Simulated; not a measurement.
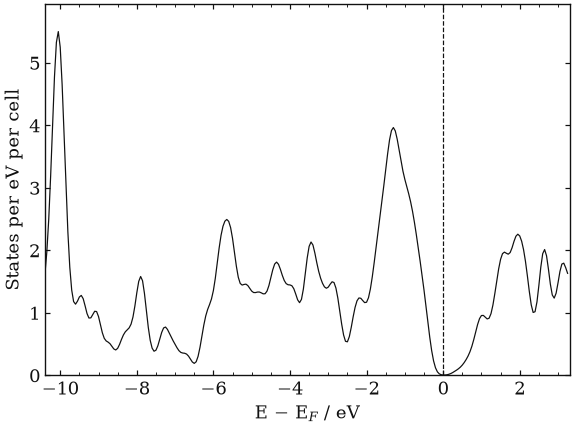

Density of states. Energies are counted from the Fermi level. The curve is built from the levels of the k mesh with Gaussians 0.3 eV wide, which also blur the band edges.

System: CsBS2, space group R-3m (No. 166), 4 atoms in the cell, LiGaO2-166 type type.

Method: DFT, r2SCAN+rVV10, plane waves, PAW, no spin polarisation, 10×10×10 k mesh, 500 eV cutoff.

Is there a gap at the Fermi level, and how wide?

There is a gap; over the k points computed it is 0.71 eV (indirect; the smallest direct gap is 1.12 eV).

The r2SCAN+rVV10 single point behind this (4 atoms in its input) took 31 s of wall time on 2 threads of Arm Neoverse N1, with a peak memory of 0.76 GiB. The host was shared, so the time is rough. The program was a development build.
